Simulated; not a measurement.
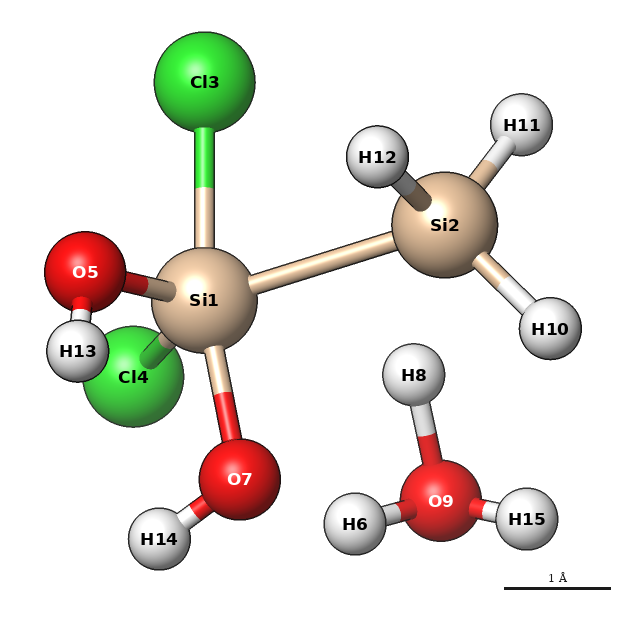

(Drawn from a calculation with the program.)

Geometry: start.

What are the angles Si1–Si2–H10, Si1–Si2–H11, Si1–Si2–H12, Si1–O5–H13, Si1–O7–H14, Si2–Si1–Cl3, Si2–Si1–Cl4, Si2–Si1–O5, Si2–Si1–O7, Cl3–Si1–O5, Cl4–Si1–O7, O5–Si1–O7?

| angle | degrees |
| --- | --- |
| Si1–Si2–H10 | 121.7 |
| Si1–Si2–H11 | 117.6 |
| Si1–Si2–H12 | 87.6 |
| Si1–O5–H13 | 111.8 |
| Si1–O7–H14 | 109.9 |
| Si2–Si1–Cl3 | 78.8 |
| Si2–Si1–Cl4 | 130.1 |
| Si2–Si1–O5 | 111.9 |
| Si2–Si1–O7 | 90.6 |
| Cl3–Si1–O5 | 92.9 |
| Cl4–Si1–O7 | 90.7 |
| O5–Si1–O7 | 93.0 |

Time and hardware: the PBE0-D4/def2-SVP run behind this (15 atoms in its input) took 85 s of wall time on one NVIDIA H100 GPU, with 4 threads of AMD EPYC 7R13. The host and GPU were shared, and the program was a development build.
